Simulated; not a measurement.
## Single-point calculation of Yb

Yb (Pm-3m, 1 atom in the cell), set up with DFT, PBE, plane waves, PAW.

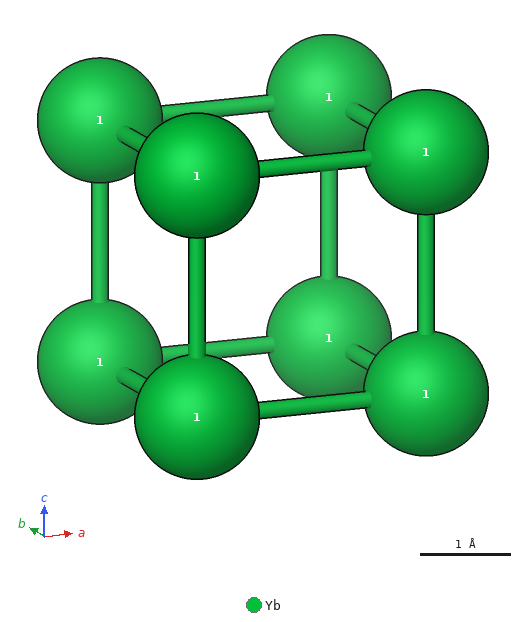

**Figure 1.** The structure as given in the input (ball-and-stick view of the cell of the calculation, seen slightly off an axis; atoms are numbered from 1 in the order of the input). An atom can appear more than once, as a periodic image. Near neighbours in the periodic cell (some may lie outside the picture): Yb has 6 Yb at 2.78 Å.

Input:
```yaml
crystal:
  lattice:
    - [2.7784928773, 0.0, 0.0]
    - [0.0, 2.7784928773, 0.0]
    - [0.0, 0.0, 2.7784928773]
  atoms:
    - { symbol: Yb, position: [0.0, 0.0, 0.0] }
kpoints:
  mp_grid: { grid: [13, 13, 13] }
scf:
  max_iter: 60
hamiltonian:
  xc: pbe
  pseudopotentials: { kind: paw }
output:
  forces: true
  stress: true
  eigenvalues: true
  populations: true
```

Hardware: 1 thread of Arm Neoverse V1, 112 GiB of memory available, shared host.

Run as:
```bash
dft run input.yaml --threads 1 --pin off --max-ram 3072MiB --backend cpu --events-out ev --progress --plain --runs-dir out
```

What the program printed:
```
Error: YAML parse error: `scf.occupations.method` is required: fixed only where the cell keeps a band gap throughout the run, explicit beside scf.occupations.values (under evaluate: without them), else a smearing such as fermi_dirac (scf.occupations.width is optional; its entry in the input reference gives the default)
```

What the run reported:

```tsv
quantity	value
outcome	refused by the program
space group (tolerance 0.01 Å)	Pm-3m (221)
```

What went wrong:

The input was spoiled on purpose: no occupation method (`scf.occupations`). The program refused the input: “YAML parse error: `scf.occupations.method` is required: fixed only where the cell keeps a band gap throughout the run, explicit beside scf.occupations.values (under evaluate: without them), else a smearing such as fermi_dirac (scf.occupations.width is optional; its entry in the input reference gives the default)”

The run behind this lasted 0.02 s of wall time on one thread of Arm Neoverse V1. The machine was shared, and the program was a development build.
